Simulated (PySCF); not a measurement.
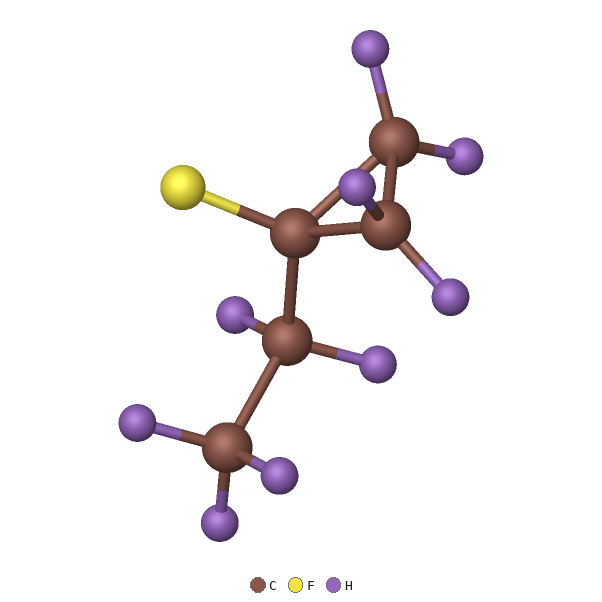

The picture comes from a calculation with PySCF.

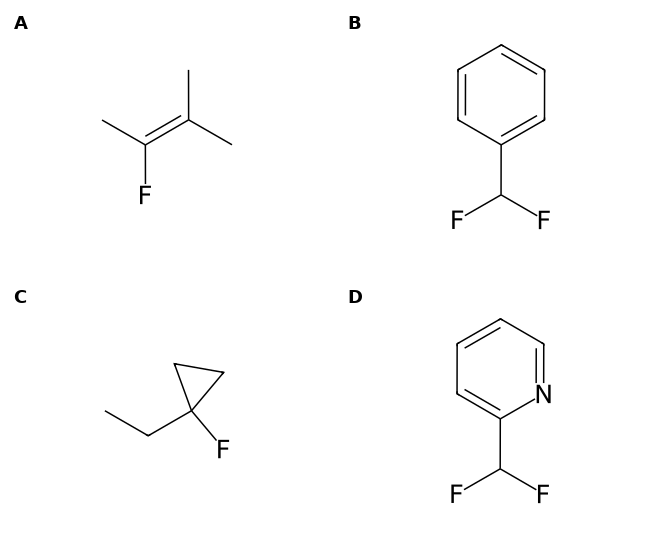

Which structural formula matches the 3D model?

C, `CCC1(F)CC1`.

Timing: 4 timed runs behind this (inputs of 14 to 15 atoms) needed 36 s to 1.7 min of wall time each, on one thread (processor not recorded).
